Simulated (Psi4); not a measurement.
## CH5Sn: single-point calculation

- system: CH5Sn, multiplicity 2
- method: PBE0/def2-TZVP, UKS, dispersion D4, core potentials def2 (Psi4 1.11)

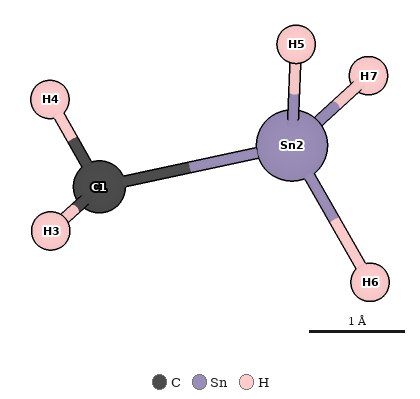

Fig. 1: The structure (ball-and-stick view, seen at a tilt; atoms are numbered from 1 in the order of the input). Sticks mark near contacts. Bond lengths as drawn: C–H 1.09 Å, C–Sn 2.14 Å and H–Sn 1.71 Å.

Input (calc.inp)
```
memory 1.6 GB

molecule {
  0 2
  C      1.094500     0.367400    -0.110600
  Sn    -0.919400    -0.329100     0.082100
  H      1.300500     0.627700    -1.148800
  H      1.244600     1.249200     0.512300
  H     -2.012000     0.886800    -0.417500
  H     -1.156700    -1.716400    -0.887800
  H     -1.248700    -0.731500     1.710400
  units angstrom
  symmetry c1
}

set basis def2-TZVP
set reference uks

E = energy('pbe0-d4')
```

Launch command:
```bash
psi4 -n 1 calc.inp calc.out
```

Output
```
Psi4 1.11 release

   => Loading Basis Set <=

    Name: DEF2-TZVP
    Role: ORBITAL
    Keyword: BASIS

    !!!  WARNING: ECP capability is in beta. Please check occupations closely.  !!!

   => PBE0-D4(BJ,EEQ)ATM: Empirical Dispersion <=

        a1 =       0.400856
        a2 =       5.029288
       alp =      16.000000
        s6 =       1.000000
        s8 =       1.200655
        s9 =       1.000000
        ga =       3.000000
        gc =       2.000000
        wf =       6.000000

         ---------------------------------------------------------
                                   SCF
                              UKS Reference
                        1 Threads,   1525 MiB Core
         ---------------------------------------------------------

  ==> Geometry <==

    Molecular point group: c1
    Full point group: C1

    Geometry (in Angstrom), charge = 0, multiplicity = 2:

       Center              X                  Y                   Z               Mass
    ------------   -----------------  -----------------  -----------------  -----------------
         C            1.817371884668     0.621032298044    -0.171089847992    12.000000000000
         SN          -0.196528115332    -0.075467701956     0.021610152008   119.902201630000
         H            2.023371884668     0.881332298044    -1.209289847992     1.007825032230
         H            1.967471884668     1.502832298044     0.451810152008     1.007825032230
         H           -1.289128115332     1.140432298044    -0.477989847992     1.007825032230
         H           -0.433828115332    -1.462767701956    -0.948289847992     1.007825032230
         H           -0.525828115332    -0.477867701956     1.649910152008     1.007825032230

  Running in c1 symmetry.

  Rotational constants: A =      1.72004  B =      0.25165  C =      0.24736 [cm^-1]
  Rotational constants: A =  51565.41468  B =   7544.27329  C =   7415.62221 [MHz]
  Nuclear repulsion =   72.249657601601385

  Charge       = 0
  Multiplicity = 2
  Electrons    = 33
  Nalpha       = 17
  Nbeta        = 16

  ==> Algorithm <==

  SCF Algorithm Type is DF.
  DIIS enabled.
  MOM disabled.
  Fractional occupation disabled.
  Guess Type is SAD.
  Energy threshold   = 1.00e-06
  Density threshold  = 1.00e-06
  Integral threshold = 1.00e-12

  ==> Primary Basis <==

  Basis Set: DEF2-TZVP
    Blend: DEF2-TZVP
    Number of shells: 47
    Number of basis functions: 111
    Number of Cartesian functions: 125
    Spherical Harmonics?: true
    Max angular momentum: 3

  Core potential: DEF2-TZVP
    Number of shells: 4
    Number of ECP primitives: 18
    Number of ECP core electrons: 28
    Max angular momentum: 3

  ==> DFT Potential <==

   => LibXC <=

    Version 7.1.2

   => Composite Functional: PBE0-D4BJEEQATM <=

    PBE0-d4bjeeqatm Hyb-GGA Exchange-Correlation Functional

    Deriv               =              1
    GGA                 =           TRUE
    Meta                =          FALSE

    Exchange Hybrid     =           TRUE
    MP2 Hybrid          =          FALSE

   => Exchange Functionals <=

    0.7500   Perdew, Burke & Ernzerhof

   => Exact (HF) Exchange <=

    0.2500               HF

   => Correlation Functionals <=

    1.0000   Perdew, Burke & Ernzerhof

   => LibXC Density Thresholds  <==

    XC_HYB_GGA_XC_PBEH:  1.00E-15

   => Molecular Quadrature <=

    Radial Scheme          =       TREUTLER
    Pruning Scheme         =           NONE
    Nuclear Scheme         =       TREUTLER

    Blocking Scheme        =         OCTREE
    BS radius alpha        =              1
    Pruning alpha          =              1
    Radial Points          =             75
    Spherical Points       =            302
    Total Points           =         152990
    Total Blocks           =           1199
    Max Points             =            256
    Max Functions          =            111
    Weights Tolerance      =       1.00E-15

   => Loading Basis Set <=

    Name: (DEF2-TZVP AUX)
    Role: JKFIT
    Keyword: DF_BASIS_SCF

  ==> Integral Setup <==

  DFHelper Memory: AOs need 0.039 GiB; user supplied 0.709 GiB.
  SCF_SUBTYPE=INCORE selected. In-core MEM_DF algorithm will be used.
  Using in-core AOs.

  ==> MemDFJK: Density-Fitted J/K Matrices <==

    J tasked:                   Yes
    K tasked:                   Yes
    wK tasked:                   No
    Memory [MiB]:               725
    Algorithm:                 Core
    Schwarz Cutoff:           1E-12
    Mask sparsity (%):       0.3246
    Fitting Condition:        1E-10

   => Auxiliary Basis Set <=

  Basis Set: (DEF2-TZVP AUX)
    Blend: DEF2-UNIVERSAL-JKFIT
    Number of shells: 101
    Number of basis functions: 383
    Number of Cartesian functions: 498
    Spherical Harmonics?: true
    Max angular momentum: 5

  Cached 100.0% of DFT collocation blocks in 0.409 [GiB].

  Minimum eigenvalue in the overlap matrix is 1.6244195381E-03.
  Reciprocal condition number of the overlap matrix is 2.6406209345E-04.
    Using symmetric orthogonalization.

  ==> Pre-Iterations <==

  SCF Guess: Superposition of Atomic Densities via on-the-fly atomic UHF (no occupation information).

 WARNING: Atomic UHF is not converging! Try casting from a smaller basis or call Rob at CCMST.
   -------------------------
    Irrep   Nso     Nmo
   -------------------------
     A        111     111
   -------------------------
    Total     111     111
   -------------------------

  ==> Iterations <==

                           Total Energy        Delta E     RMS |[F,P]|

   @DF-UKS iter SAD:  -253.68574863167942   -2.53686e+02   0.00000e+00
   @DF-UKS iter   1:  -254.96224121862966   -1.27649e+00   7.04922e-03 ADIIS/DIIS
   @DF-UKS iter   2:  -254.89521831312726    6.70229e-02   7.73513e-03 ADIIS/DIIS
   @DF-UKS iter   3:  -255.26788406545518   -3.72666e-01   8.34711e-04 ADIIS/DIIS
   @DF-UKS iter   4:  -255.27154794164713   -3.66388e-03   4.63521e-04 ADIIS/DIIS
   @DF-UKS iter   5:  -255.27270136245389   -1.15342e-03   6.57766e-05 DIIS
   @DF-UKS iter   6:  -255.27272953606362   -2.81736e-05   2.01852e-05 DIIS
   @DF-UKS iter   7:  -255.27273424930772   -4.71324e-06   6.74307e-06 DIIS
   @DF-UKS iter   8:  -255.27273498656047   -7.37253e-07   1.90490e-06 DIIS
   @DF-UKS iter   9:  -255.27273506601969   -7.94592e-08   5.47277e-07 DIIS
  Energy and wave function converged.

  ==> Post-Iterations <==

   Electrons on quadrature grid:
      Nalpha   =   17.0000016925 ; deviation = 1.692e-06
      Nbeta    =   15.9999971974 ; deviation = -2.803e-06
      Ntotal   =   32.9999988899 ; deviation = -1.110e-06

   @Spin Contamination Metric:   4.958177118E-03
   @S^2 Expected:                7.500000000E-01
   @S^2 Observed:                7.549581771E-01
   @S   Expected:                5.000000000E-01
   @S   Observed:                5.000000000E-01

    Orbital Energies [Eh]
    ---------------------

    Alpha Occupied:

       1A    -10.254782     2A     -5.137127     3A     -3.469474
       4A     -3.469172     5A     -3.468793     6A     -1.036439
       7A     -1.036206     8A     -1.035742     9A     -1.031405
      10A     -1.030787    11A     -0.704726    12A     -0.517832
      13A     -0.432427    14A     -0.350331    15A     -0.327800
      16A     -0.324288    17A     -0.274883

    Alpha Virtual:

      18A      0.007517    19A      0.032499    20A      0.040926
      21A      0.047302    22A      0.089614    23A      0.090929
      24A      0.104103    25A      0.134389    26A      0.147455
      27A      0.180591    28A      0.183611    29A      0.213837
      30A      0.233790    31A      0.272453    32A      0.279566
      33A      0.324092    34A      0.328104    35A      0.339058
      36A      0.382298    37A      0.449526    38A      0.459348
      39A      0.462151    40A      0.475902    41A      0.515205
      42A      0.623359    43A      0.624838    44A      0.673583
      45A      0.701339    46A      0.704424    47A      0.718016
      48A      0.821652    49A      0.863433    50A      0.889434
      51A      0.922668    52A      0.958326    53A      0.980808
      54A      1.033697    55A      1.060619    56A      1.061784
      57A      1.134457    58A      1.146272    59A      1.177619
      60A      1.183327    61A      1.258292    62A      1.397881
      63A      1.539414    64A      1.541106    65A      1.666937
      66A      1.670297    67A      1.677258    68A      1.696633
      69A      1.732621    70A      1.742759    71A      1.753651
      72A      1.828957    73A      1.913569    74A      1.986607
      75A      2.091316    76A      2.148452    77A      2.170082
      78A      2.229638    79A      2.233912    80A      2.258794
      81A      2.377612    82A      2.405409    83A      2.444787
      84A      2.454684    85A      2.457185    86A      2.467643
      87A      2.507479    88A      2.577977    89A      2.664289
      90A      2.749489    91A      2.761752    92A      2.828264
      93A      2.863612    94A      2.981541    95A      3.074839
      96A      3.081791    97A      3.190220    98A      3.190263
      99A      3.273353   100A      3.349769   101A      3.471401
     102A      3.480028   103A      3.801273   104A      4.186964
     105A      4.288730   106A     21.935982   107A     36.482447
     108A     36.935800   109A     36.937764   110A     37.099639
     111A    113.674304

    Beta Occupied:

       1A    -10.239188     2A     -5.136868     3A     -3.469136
       4A     -3.469041     5A     -3.468475     6A     -1.036092
       7A     -1.035736     8A     -1.035501     9A     -1.031019
      10A     -1.030854    11A     -0.666389    12A     -0.514256
      13A     -0.421438    14A     -0.335564    15A     -0.327889
      16A     -0.312519

    Beta Virtual:

      17A     -0.092923    18A      0.014417    19A      0.035316
      20A      0.041680    21A      0.055487    22A      0.091725
      23A      0.095697    24A      0.106739    25A      0.140383
      26A      0.154371    27A      0.182094    28A      0.195962
      29A      0.224868    30A      0.260670    31A      0.281710
      32A      0.286303    33A      0.331414    34A      0.346265
      35A      0.351992    36A      0.385501    37A      0.454104
      38A      0.466893    39A      0.471778    40A      0.477185
      41A      0.529693    42A      0.636721    43A      0.644495
      44A      0.673563    45A      0.705736    46A      0.705818
      47A      0.723484    48A      0.855340    49A      0.865955
      50A      0.904487    51A      0.927134    52A      0.978908
      53A      0.989790    54A      1.039453    55A      1.064676
      56A      1.070560    57A      1.147234    58A      1.150960
      59A      1.178287    60A      1.189861    61A      1.269762
      62A      1.454058    63A      1.547011    64A      1.582419
      65A      1.670482    66A      1.674347    67A      1.677792
      68A      1.714970    69A      1.738422    70A      1.743299
      71A      1.754995    72A      1.837137    73A      1.934251
      74A      1.997690    75A      2.096386    76A      2.162533
      77A      2.186364    78A      2.233588    79A      2.238436
      80A      2.259285    81A      2.388007    82A      2.405495
      83A      2.448652    84A      2.457418    85A      2.460098
      86A      2.470460    87A      2.512869    88A      2.581518
      89A      2.689756    90A      2.764435    91A      2.771243
      92A      2.828598    93A      2.897962    94A      3.025012
      95A      3.121358    96A      3.141799    97A      3.226075
      98A      3.242479    99A      3.290480   100A      3.396200
     101A      3.506237   102A      3.510133   103A      3.811450
     104A      4.204968   105A      4.311306   106A     21.954046
     107A     36.482623   108A     36.935886   109A     36.937858
     110A     37.099940   111A    113.674392

    Final Occupation by Irrep:
              A
    DOCC [    16 ]
    SOCC [     1 ]
    NA   [    17 ]
    NB   [    16 ]

  @DF-UKS Final Energy:  -255.27273506601969

   => Energetics <=

    Nuclear Repulsion Energy =             72.2496576016013847
    One-Electron Energy =                -574.1045464220196664
    Two-Electron Energy =                 265.8096389099316070
    DFT Exchange-Correlation Energy =     -19.2243939063903078
    Empirical Dispersion Energy =          -0.0030912491426705
    VV10 Nonlocal Energy =                  0.0000000000000000
    Total Energy =                       -255.2727350660196635

  UHF NO Occupations:
  HONO-2 :   15  A 1.9994536
  HONO-1 :   16  A 1.9986863
  HONO-0 :   17  A 1.0000000
  LUNO+0 :   18  A 0.0013137
  LUNO+1 :   19  A 0.0005464
  LUNO+2 :   20  A 0.0003437
  LUNO+3 :   21  A 0.0002702

Computation Completed

Properties will be evaluated at   0.000000,   0.000000,   0.000000 [a0]

Properties computed using the SCF density matrix

 Multipole Moments:

 ------------------------------------------------------------------------------------
     Multipole            Electronic (a.u.)      Nuclear  (a.u.)        Total (a.u.)
 ------------------------------------------------------------------------------------

 L = 1.  Multiply by 2.5417464519 to convert [e a0] to [Debye]
 Dipole X            :        -15.7016288           15.7275711            0.0259423
 Dipole Y            :         -6.6200396            6.8972468            0.2772072
 Dipole Z            :          1.9472613           -2.0502867           -0.1030254
 Magnitude           :                                                    0.2968688

 ------------------------------------------------------------------------------------

	total time  =         14 seconds =       0.23 minutes

    Psi4 run time: 0:00:13.37
```

Summary

| quantity | value |
| --- | --- |
| outcome | converged |
| total energy | −255.272735 hartree |
| dispersion energy | −0.003091 hartree |
| basis functions | 111 |
| ⟨S²⟩ | 0.755 |
| dipole moment | 0.75 D |
| hardware | 1 thread of Intel Xeon @ 2.50GHz (Skylake/Cascade Lake), 96 GiB of memory available, shared host |
| wall time | 15 s |
| peak memory | 0.68 GiB |
